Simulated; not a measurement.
# CeO2/CaF2: band offsets and transmission through a thin layer, part 3 of 6

Is the second crystal in CeO2/CaF2 a barrier for electrons, for holes, or both? The lead is CeO2 fluorite(111) and the layer set into it CaF2 fluorite(111), on a common net of side 3.861 Å (+0.0 % and -0.9 % against typed lattice constants near PBE's). Layer spacings come from each crystal relaxed along the normal on that net, and the joins take bond lengths estimated from both crystals. The first steps treat the bulk crystals alone.

PBE DFT, plane waves, PAW files (the session's first sound run).

So far. Step 3 (Band edges, strain 0.0001, crystal CeO2 fluorite(111)): The searched edges give 1.89 eV, against 1.90 eV on the mesh. Step 5 (The bulk crystal and its band edges, strain -0.009 …): The searched edges give 7.20 eV, as on the mesh.

**6. T(E) of the stack, stack CeO2 18 / CaF2 3, barrier thickness 3.2 Å**

This step: PBE DFT, plane waves, PAW files; ballistic transmission by layer matching, the first crystal as both leads.

System of this step: CeO2 (18) / CaF2 (3). The cell holds 21 atoms: 12 O, 6 Ce, 2 F and 1 Ca. Its edges and angles: a = 3.861 Å, b = 3.861 Å, c = 22.269 Å, α = 95.0°, β = 85.0°, γ = 120.0°. Regions: 0: CeO2, 18 atoms (12 O and 6 Ce); 1: CaF2, 3 atoms (2 F and 1 Ca). The structure's axis is c.

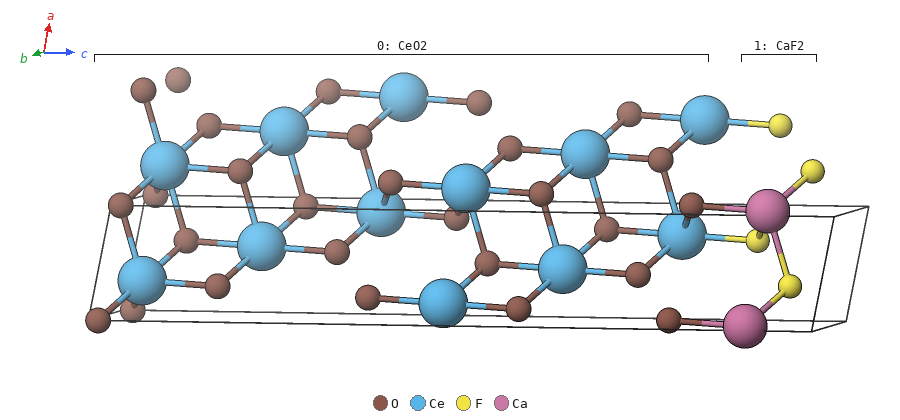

The cell of this step (oxygen brown, cerium blue, fluorine yellow, calcium pink). Bonds to atoms that aren't drawn are left out. 2×1×1 cells are drawn. Some periodic images of atoms are drawn too.

The layer is set into the first crystal, whose middle serves as both leads. T(E) is solved over a window about the lead's gap, at the wavevectors (0, 0) and (0.2656, 0.2708).

input.yaml reads:

```yaml
crystal:
  lattice:
    - [3.861, 0.0, 0.0]
    - [-1.9305, 3.343724084, 0.0]
    - [1.9305, -1.1145746947, 22.1567371192]
  atoms:
    - { symbol: O, position: [0.0, 0.0, 0.0] }
    - { symbol: Ce, position: [0.3214552123, 0.6785447877, 0.0356343631] }
    - { symbol: O, position: [0.6429104246, 0.3570895754, 0.0712687261] }
    - { symbol: O, position: [0.2858316367, 0.7141683633, 0.14250509] }
    - { symbol: Ce, position: [0.607286849, 0.392713151, 0.1781394531] }
    - { symbol: O, position: [-0.0712579387, 0.0712579387, 0.2137738162] }
    - { symbol: O, position: [0.5716632733, 0.4283367267, 0.28501018] }
    - { symbol: Ce, position: [-0.1068815144, 0.1068815144, 0.3206445431] }
    - { symbol: O, position: [0.2145736979, 0.7854263021, 0.3562789062] }
    - { symbol: O, position: [-0.14250509, 0.14250509, 0.42751527] }
    - { symbol: Ce, position: [0.1789501223, 0.8210498777, 0.4631496331] }
    - { symbol: O, position: [0.5004053346, 0.4995946654, 0.4987839962] }
    - { symbol: O, position: [0.1433265467, 0.8566734533, 0.57002036] }
    - { symbol: Ce, position: [0.464781759, 0.535218241, 0.6056547231] }
    - { symbol: O, position: [-0.2137630287, 0.2137630287, 0.6412890862] }
    - { symbol: O, position: [0.4291581833, 0.5708418167, 0.7125254501] }
    - { symbol: Ce, position: [-0.2493866044, 0.2493866044, 0.7481598131] }
    - { symbol: O, position: [0.0720686079, 0.9279313921, 0.7837941762] }
    - { symbol: F, position: [-0.285122896, 0.285122896, 0.855368688] }
    - { symbol: Ca, position: [0.036034304, 0.963965696, 0.8918970881] }
    - { symbol: F, position: [0.3571915039, 0.6428084961, 0.9284254882] }
kpoints:
  mp_grid: { grid: [8, 8, 1] }
scf:
  occupations: { method: fixed }
  max_iter: 120
hamiltonian:
  xc: pbe
output:
  eigenvalues: true
  transmission:
    leads: [[7, 10]]
    kpoints: [[0.0, 0.0], [0.2656, 0.2708]]
    e_range: [-1.5, 3.9]
    de: 0.07
  write_potential: true
  write_density: true
  volumetric_format: npy
```

Run with:

```console
$ dft run input.yaml --threads 4 --pin off --max-ram 10240MiB --backend cpu --events-out ev --progress --plain --runs-dir out
```

Numbers of over 12 decimals in the logs are rounded to 6 here.

Output:

```text
Warning: crystal.symmetry: narrowed to the stabiliser of the k-point mesh — unitary ops 12 → 4; excluded 8 operations that carry a point of the 8×8×1 mesh (shift [0, 0, 0]) off the mesh (the run samples exactly the mesh kpoints.mp_grid names, as under crystal.symmetry.detect: false, and its converged state has the mesh's symmetry, not the crystal's; ε∞, the Born charges and the force constants of a linear response (`dielectric:` by the response, `phonons.method: dfpt`) are averaged over those of the crystal's operations that the state keeps within a tolerance, where `mesh_tensors`, `unaveraged_element` or `gamma_mean_max_change_ev_ang2` stands beside them; [rest of the remark cut]
[...]
Crystal: 21 atoms, lattice volume = 286.046 Å³
Basis set: ecut = 420 eV, 5637 PW (Γ)
Bands: 105, of which v1, the nominal top of the filled ones, is band 84 counted from 1 (83 counted from 0)
Symmetry: 4 space group operations
k-points: 21 of 64
[...]
SCF iter   1: F=—  HF=-49734.326181 eV  |F-HF|=—  |Δ(HF+E_count)|=         —  Δρ=4.54e-3  dr2=6.08e-2  ethr=1.77e-3  ⟨swp⟩=3.3  Hψ=7379  notcnv=0  defer=152
[...]
SCF iter  12: F=-49734.337571 eV  HF=-49734.337571 eV  |F-HF|=4.02e-8  |Δ(HF+E_count)|=   2.06e-7  Δρ=3.64e-6  dr2=3.06e-8  ethr=5.95e-11  ⟨swp⟩=9.4  Hψ=8501  notcnv=0
SCF 1 converged in 12 iterations: F = -49734.337571 eV  dr2 = 3.06e-8
[...]
transmission: 9 of 70 steps passed
transmission: 17 of 70 steps passed
[...]
transmission: 70 of 70 steps passed
SCF converged after 12 iterations
Free energy (F): -49734.337571 eV
[...]
Internal energy: -49734.337571 eV  (E = F + TS)
E sigma→0 (E₀):  -49734.337571 eV
Fermi energy:    9.919586 eV
[...]
--- Band table (eV; the first three rows and the last of 21) ---
  k-point 0: bands = [... 80 lower, 9.4237, 9.4237, 9.4546, 9.4546, 11.8720, 11.9720, 11.9845, 11.9845, ... 17 higher]
  k-point 1: bands = [... 80 lower, 9.5412, 9.5790, 9.6695, 9.7087, 11.8845, 11.9539, 11.9779, 11.9802, ... 17 higher]
  k-point 2: bands = [... 80 lower, 9.6740, 9.6952, 9.8463, 9.9131, 11.9066, 11.9402, 11.9501, 11.9601, ... 17 higher]
  k-point 20: bands = [... 80 lower, 9.4629, 9.5517, 9.6362, 9.6725, 11.8501, 11.8728, 11.8897, 11.9037, ... 17 higher]
--- Transmission ---
  basis      : 121 plane waves across, 35 finite elements along
  points     : 2, as listed
  energies   : 78 from -1.500000 to 3.890000 eV about the Fermi level, 0.070000 eV apart; the leads are filled to 0.965273 eV, and channels, transmission and decay are at 0.950000 eV
  crystal 0  : O2Ce1, at the sites [7, 10], period 3.1574 Å, over 18.94 Å; its Hamiltonian steps by up to 4.1 meV
    offset         : up to 0.0000 Å between an atom of the period and one for which it stands
    channels       : 0.000000e0 a spin
    conductance    : none, the energies end too early or step too widely for 300 K: set another output.transmission.e_range or a lower de, or, where they end at an eighth of basis.ecutwfc, a higher one
    slowest decay  : 0.4717 /Å at (0.2656, 0.2708)
  junction   : crystal 0 to crystal 0, 8.85 to 27.85 Å
    transmission   : 0.000000e0 a spin
[...]
```

It took 21 s on 4 threads of Arm Neoverse V2, shared host; peak memory 1.2 GiB.

This step gave:

```yaml
free_energy: -49734.3376 eV
fermi_energy: 9.920 eV
gap_on_the_k_mesh: 1.931 eV
potential_step_in_the_lower_lead: 4.1 meV
slowest_decay_in_the_lead_at_its_filling_level: 0.4717 Å⁻¹
```

One spin. Transmission, mean over the listed wavevectors against energy, zero at the highest filled level on the SCF mesh:

```
energy (eV)  transmission, mean over the listed wavevectors
    -1.5000                                           0.103
    -1.3600                                           0.890
    -1.2200                                          0.0352
    -1.0100                                           0.198
    -0.9400                                           0.964
    -0.7300                                           0.454
    -0.5200                                          6.9e-4
    -0.2400                                           0.250
    -0.0300                                          0.0556
     0.2500                                               0
     0.5300                                               0
     0.7400                                               0
     1.0200                                               0
     1.2300                                               0
     1.5100                                               0
     1.7200                                               0
     2.0000                                         0.00792
     2.2800                                          0.0332
     2.4900                                          6.3e-4
     2.7000                                           0.117
     2.7700                                          0.0376
     2.9800                                          8.0e-4
     3.2600                                               0
     3.4700                                               0
     3.7500                                               0
```

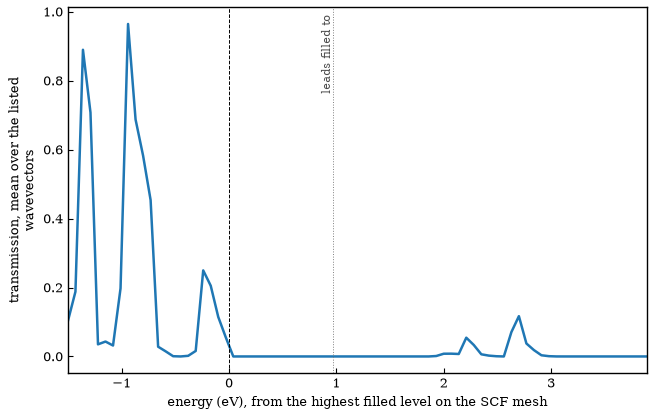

Transmission, mean over the listed wavevectors, plotted against energy.

Lower lead, k parallel (0, 0); values up to 1.5 1/Å, a degenerate pair printed once or twice; energies at which all values exceed this have no row. Table of Im kz of the slowest decaying states by energy, zero at the highest filled level on the SCF mesh:

```
energy (eV)  decay 1 (Å⁻¹)  decay 2 (Å⁻¹)  decay 3 (Å⁻¹)  decay 4 (Å⁻¹)
     -1.500          0.440          0.534              -              -
     -1.010          0.268          0.417          0.417              -
     -0.520         0.0988          0.158          0.158          0.387
     -0.030          0.384          0.438          0.582          0.592
      0.530          0.468          0.492          0.675          0.841
      1.020          0.481          0.548          0.772           1.06
      1.510          0.374          0.594          0.597          0.856
      2.000          0.576          0.646          0.922           1.23
      2.490          0.383          0.747           1.19           1.20
      2.980          0.210          0.233          0.233          0.309
      3.470          0.373          0.398          0.398          0.483
```

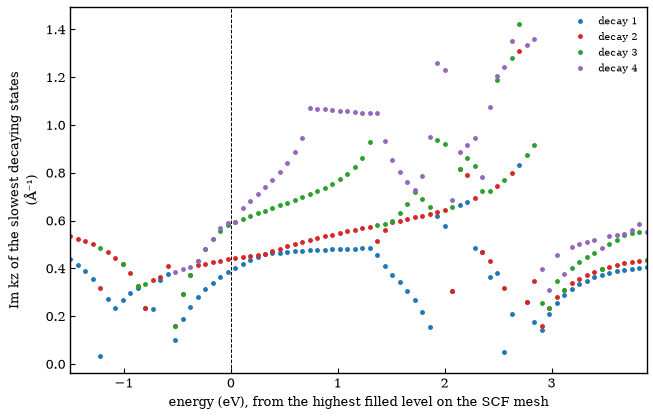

Im kz of the slowest decaying states, plotted against energy.

Lower lead, k parallel (0.2656, 0.2708); values up to 1.5 1/Å, a degenerate pair printed once or twice; energies at which all values exceed this have no row. Im kz of the slowest decaying states against energy, zero at the highest filled level on the SCF mesh:

```
energy (eV)  decay 1 (Å⁻¹)  decay 2 (Å⁻¹)  decay 3 (Å⁻¹)  decay 4 (Å⁻¹)
     -1.500          0.120          0.260          0.264          0.416
     -1.010         0.0199          0.283          0.919           1.41
     -0.520          0.143          0.143          0.381          0.394
     -0.030          0.252          0.256          0.561          0.568
      0.530          0.401          0.414          0.415          0.653
      1.020          0.479          0.479          0.499          0.689
      1.510          0.523          0.524          0.547          0.673
      2.000          0.233          0.238          0.239          0.241
      2.490          0.279          0.701          0.704          0.826
      2.980          0.447          0.450          0.562          0.610
      3.470          0.527          0.533          0.543          0.545
```

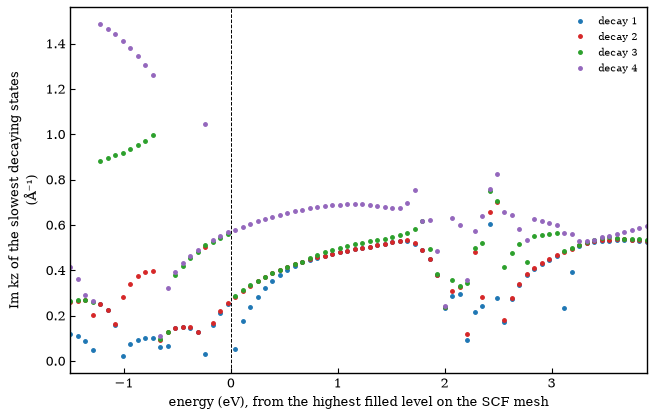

Im kz of the slowest decaying states, plotted against energy.

At the listed wavevectors the lead's channels close after -0.03 eV and open again at +1.93 eV (grid energies). At +2.13 eV, 0.2 eV over the upper of these grid energies, the mean transmission is 0.0073, and at -0.23 eV it is 0.24. In the worse lead the potential repeats within 4.1 meV, which the program lets pass.

**7. Transmission through the layer, stack CeO2 18 / CaF2 6, barrier thickness 6.42 Å**

System of this step: CeO2 (18) / CaF2 (6). The cell holds 24 atoms: 12 O, 6 Ce, 4 F and 2 Ca. Cell: a = 3.861 Å, b = 3.861 Å, c = 25.467 Å, α = 85.7°, β = 94.3°, γ = 120.0°. Regions: 0: CeO2, 18 atoms (12 O and 6 Ce); 1: CaF2, 6 atoms (4 F and 2 Ca). The structure's axis is c.

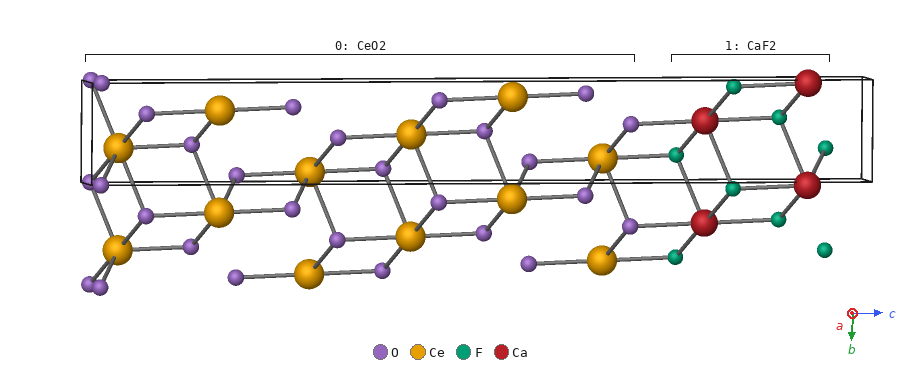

The cell of this step (oxygen purple, cerium orange, fluorine teal, calcium red). Bonds to atoms that aren't drawn are left out. 1×2×1 cells are drawn. Some periodic images of atoms are drawn too.

A thicker layer on the same net, with the same lead.

input.yaml reads:

```yaml
crystal:
  lattice:
    - [3.861, 0.0, 0.0]
    - [-1.9305, 3.343724084, 0.0]
    - [-1.9305, 1.1145746947, 25.3687873332]
  atoms:
    - { symbol: O, position: [0.0, 0.0, 0.0] }
    - { symbol: Ce, position: [0.3437075149, 0.6562924851, 0.0311225446] }
    - { symbol: O, position: [0.6874150297, 0.3125849703, 0.0622450892] }
    - { symbol: O, position: [0.3748206379, 0.6251793621, 0.1244619136] }
    - { symbol: Ce, position: [0.7185281527, 0.2814718473, 0.1555844582] }
    - { symbol: O, position: [0.0622356676, -0.0622356676, 0.1867070028] }
    - { symbol: O, position: [0.7496412757, 0.2503587243, 0.2489238272] }
    - { symbol: Ce, position: [0.0933487906, -0.0933487906, 0.2800463718] }
    - { symbol: O, position: [0.4370563055, 0.5629436945, 0.3111689164] }
    - { symbol: O, position: [0.1244619136, -0.1244619136, 0.3733857408] }
    - { symbol: Ce, position: [0.4681694285, 0.5318305715, 0.4045082854] }
    - { symbol: O, position: [0.8118769433, 0.1881230567, 0.43563083] }
    - { symbol: O, position: [0.4992825515, 0.5007174485, 0.4978476545] }
    - { symbol: Ce, position: [0.8429900663, 0.1570099337, 0.528970199] }
    - { symbol: O, position: [0.1866975812, -0.1866975812, 0.5600927436] }
    - { symbol: O, position: [0.8741031894, 0.1258968106, 0.6223095681] }
    - { symbol: Ce, position: [0.2178107042, -0.2178107042, 0.6534321127] }
    - { symbol: O, position: [0.5615182191, 0.4384817809, 0.6845546572] }
    - { symbol: F, position: [0.2490222717, -0.2490222717, 0.7470668152] }
    - { symbol: Ca, position: [0.5929900663, 0.4070099337, 0.778970199] }
    - { symbol: F, position: [0.936957861, 0.063042139, 0.8108735829] }
    - { symbol: F, position: [0.6245603581, 0.3754396419, 0.8736810744] }
    - { symbol: Ca, position: [0.9685281527, 0.0314718473, 0.9055844582] }
    - { symbol: F, position: [0.3124959473, -0.3124959473, 0.937487842] }
kpoints:
  mp_grid: { grid: [8, 8, 1] }
scf:
  occupations: { method: fixed }
  max_iter: 120
hamiltonian:
  xc: pbe
output:
  eigenvalues: true
  transmission:
    leads: [[7, 10]]
    kpoints: [[0.0, 0.0], [0.2656, 0.2708]]
    e_range: [-1.5, 3.9]
    de: 0.07
  write_potential: true
  write_density: true
  volumetric_format: npy
  elf: true
```

Output:

```text
[...]
Crystal: 24 atoms, lattice volume = 327.514 Å³
Basis set: ecut = 420 eV, 6457 PW (Γ)
Bands: 120, of which v1, the nominal top of the filled ones, is band 96 counted from 1 (95 counted from 0)
Symmetry: 4 space group operations
k-points: 21 of 64
[...]
SCF iter   1: F=—  HF=-53174.158068 eV  |F-HF|=—  |Δ(HF+E_count)|=         —  Δρ=4.86e-3  dr2=1.25e-1  ethr=1.77e-3  ⟨swp⟩=3.3  Hψ=8167  notcnv=0  defer=197
[...]
SCF iter  14: F=-53174.155398 eV  HF=-53174.155398 eV  |F-HF|=1.99e-8  |Δ(HF+E_count)|=   4.09e-8  Δρ=1.97e-6  dr2=1.80e-8  ethr=5.21e-11  ⟨swp⟩=8.3  Hψ=7375  notcnv=0
SCF 1 converged in 14 iterations: F = -53174.155398 eV  dr2 = 1.80e-8
[...]
transmission: 9 of 82 steps passed
transmission: 17 of 82 steps passed
[...]
transmission: 82 of 82 steps passed
SCF converged after 14 iterations
Free energy (F): -53174.155398 eV
[...]
Internal energy: -53174.155398 eV  (E = F + TS)
E sigma→0 (E₀):  -53174.155398 eV
Fermi energy:    9.324959 eV
[...]
--- Band table (eV; the first three rows and the last of 21) ---
  k-point 0: bands = [... 92 lower, 8.8453, 8.8453, 8.8500, 8.8500, 11.2807, 11.3762, 11.3948, 11.3948, ... 20 higher]
  k-point 1: bands = [... 92 lower, 8.9439, 8.9836, 9.0763, 9.1140, 11.2924, 11.3622, 11.3856, 11.3881, ... 20 higher]
  k-point 2: bands = [... 92 lower, 9.0838, 9.1122, 9.2322, 9.3244, 11.3139, 11.3482, 11.3581, 11.3672, ... 20 higher]
  k-point 20: bands = [... 92 lower, 8.9097, 8.9479, 9.0424, 9.0542, 11.2583, 11.2786, 11.2977, 11.3132, ... 20 higher]
--- Transmission ---
  basis      : 121 plane waves across, 41 finite elements along
  points     : 2, as listed
[...]
channels       : 0.000000e0 a spin
[...]
slowest decay  : 0.4715 /Å at (0.2656, 0.2708)
  junction   : crystal 0 to crystal 0, 8.85 to 31.07 Å
    transmission   : 0.000000e0 a spin
[...]
```

The job ended after 29 s (4 threads; peak memory 1.5 GiB; 1.8 min of CPU time).

This step gave:

* free energy: -53174.1554 eV
* Fermi energy: 9.325 eV
* gap on the k-mesh: 1.933 eV
* potential step in the lower lead: 3.9 meV

One spin. Transmission, mean over the listed wavevectors against energy, zero at the highest filled level on the SCF mesh:

```
energy (eV)  transmission, mean over the listed wavevectors
    -1.5000                                         0.00263
    -1.2200                                          3.6e-4
    -1.1500                                           0.315
    -1.0100                                         0.00458
    -0.7300                                         0.00360
    -0.5200                                          4.1e-8
    -0.2400                                          6.8e-6
    -0.0300                                          1.2e-7
     0.2500                                               0
     0.5300                                               0
     0.7400                                               0
     1.0200                                               0
     1.2300                                               0
     1.5100                                               0
     1.7200                                               0
     2.0000                                          6.4e-4
     2.2800                                          4.6e-4
     2.4900                                          1.2e-5
     2.7700                                          4.9e-4
     2.9800                                          7.3e-7
     3.2600                                               0
     3.4700                                               0
     3.7500                                               0
```

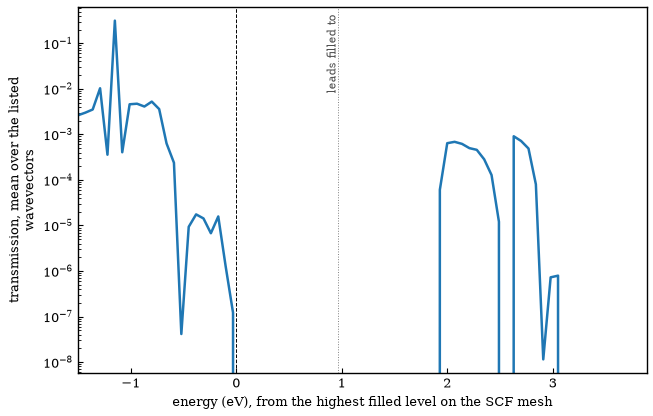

Transmission, mean over the listed wavevectors, plotted against energy.

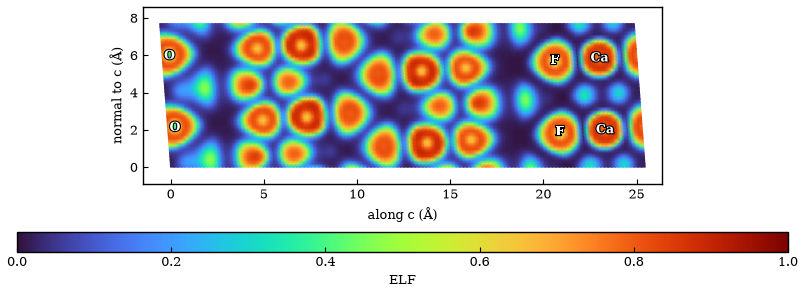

ELF in the ca plane at fractional y = 0.031, with atoms of O and F and Ca within 0.2 Å of it. It is the smooth field of the valence electrons, not physical close to the nuclei. The map starts off the cell's origin, so that atoms lie inside it.

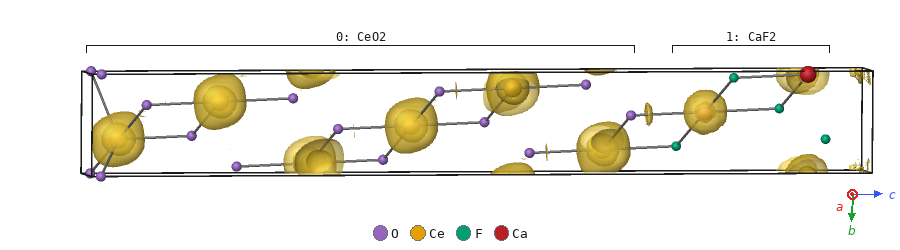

Surface of ELF = 0.83. Bonds to atoms that aren't drawn are left out.

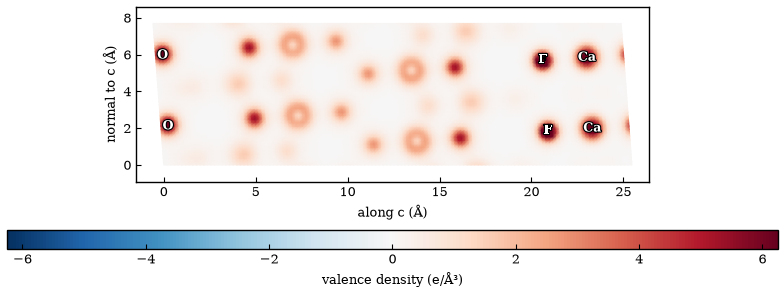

Valence density in the ca plane at fractional y = 0.031, with atoms of O and F and Ca within 0.2 Å of it. It is the smooth field of the valence electrons, not physical close to the nuclei. The map starts off the cell's origin, so that atoms lie inside it.

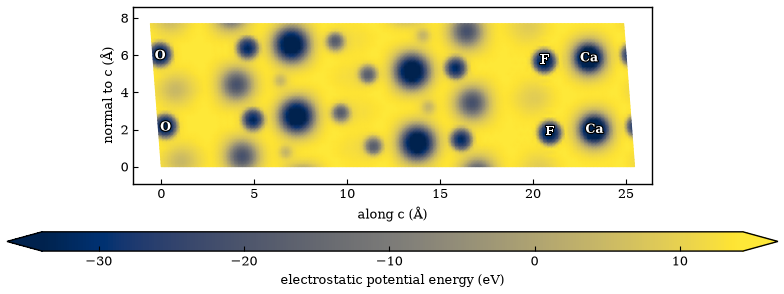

Electrostatic potential energy in the ca plane at fractional y = 0.031, with atoms of O and F and Ca within 0.2 Å of it. With pseudopotentials it is smooth inside the atoms' cores, unlike the true potential. The map starts off the cell's origin, so that atoms lie inside it.

At the listed wavevectors the lead's channels close after -0.03 eV and open again at +1.93 eV (grid energies). At +2.13 eV, 0.2 eV over the upper of these grid energies, the mean transmission is 6.3e-4, and at -0.23 eV it is 8.0e-6. In the worse lead the potential repeats within 3.9 meV, which the program lets pass.

(Continued in part 4 of 6.)

[Logs are printed without paths, hosts, clocks, repeated set-up lines and the standing remarks that a program may print on its own settings, such as how far it seeks lower states.]

[Hosts, paths, dates, database ids (printed as entryN), source tags and the programs' standing remarks are cut or masked in the printed files.]
